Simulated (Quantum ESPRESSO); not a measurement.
# WTeSe: electron bands

A single layer of WTeSe with a hexagonal cell, 3.5 Å from its lowest to its highest nuclei, with a = 3.440 Å in the plane. The plot shows bands computed with PBE in Quantum ESPRESSO (a plane-wave cutoff of 1415 eV). Dots are the computed points. Zero is the top of the valence band.

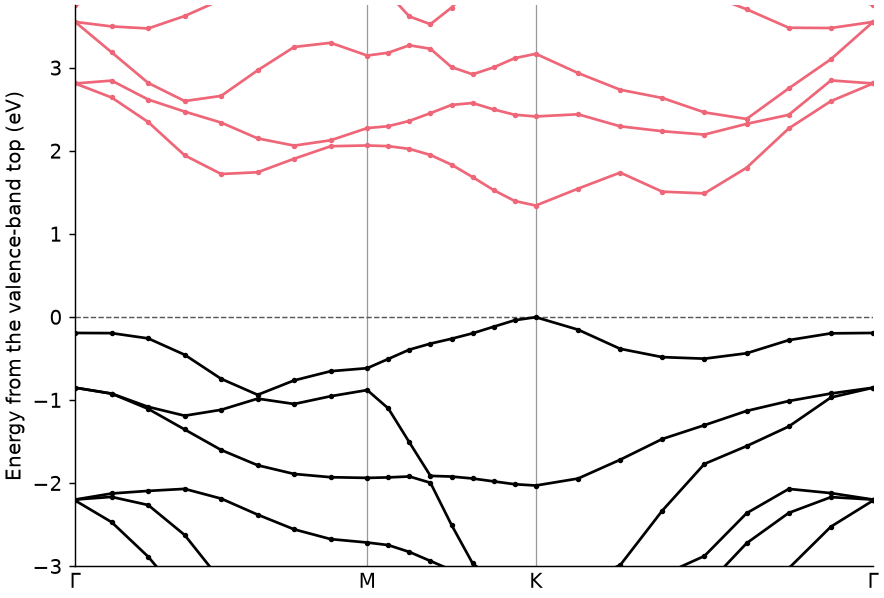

**Where on the path does the valence band peak?** At K.

**Where is the bottom of the conduction band?** At K.

**Is the gap on this path direct, and how large is it?** Direct, 1.34 eV.

Gaps from PBE tend to fall short of measured ones, often by a third or more. Spin–orbit coupling is left out.

Wall times in the study that this comes from, which may hold more runs than are used here (Quantum ESPRESSO's pw.x, PBE, TeWSe, 3 atoms, cutoff 104 Ry), all on 16 MPI ranks of Arm Neoverse V2, shared host:

| run | k-mesh | wall time |
| --- | --- | --- |
| SCF | 12×12×1 | 47 s |
| bands at fixed density | – | 16 s |

Each time is that of one step. Some steps read the files of earlier runs, which need not all be listed here.

[This study's Quantum ESPRESSO runs used version 7.5.]
